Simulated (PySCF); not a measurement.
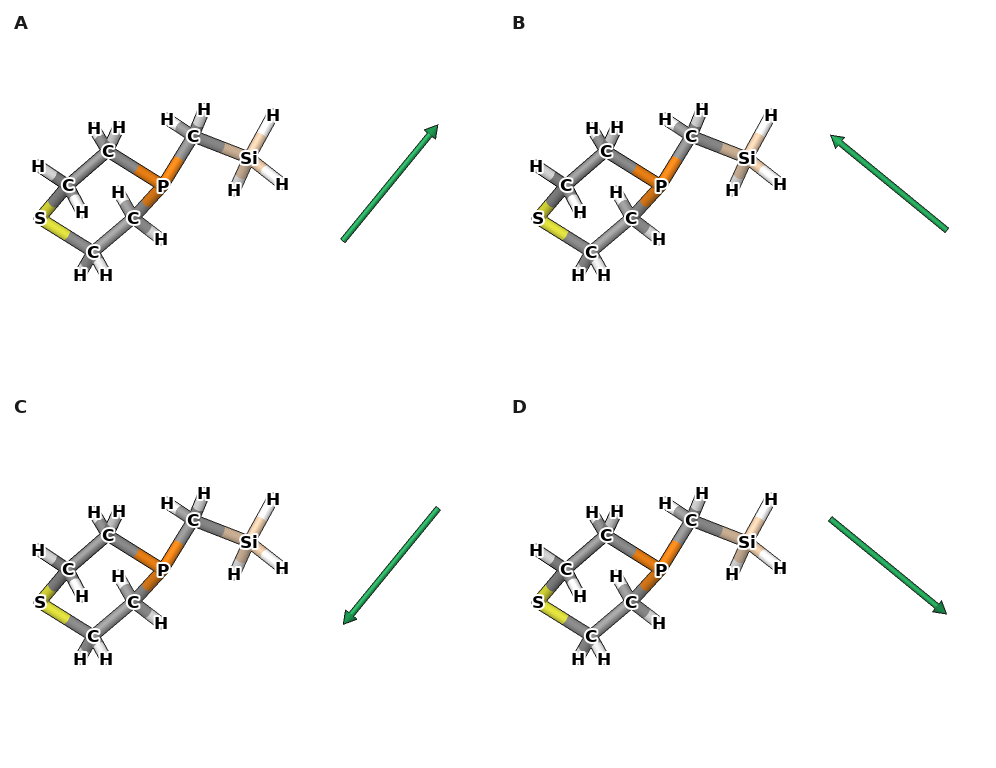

The same molecule four times, each with an arrow. Computed geometry: GFN2-xTB optimisation. No frequency run is at hand to confirm it as a minimum. Method: PBE0/pcSseg-1, gas phase (PySCF 2.14.0).

Which arrow points along the dipole moment, from the negative to the positive end?

A. The dipole moment is 1.15 D.

The geometry is semi-empirical. Around P, Si such bond lengths and angles can be off by a tenth of an ångström or more and by several degrees, and values that hang on the shape move with them.

Cost: the PBE0/pcSseg-1 NMR shielding run behind this (21 atoms in its input) took 2.1 min of wall time on one thread (processor not recorded).
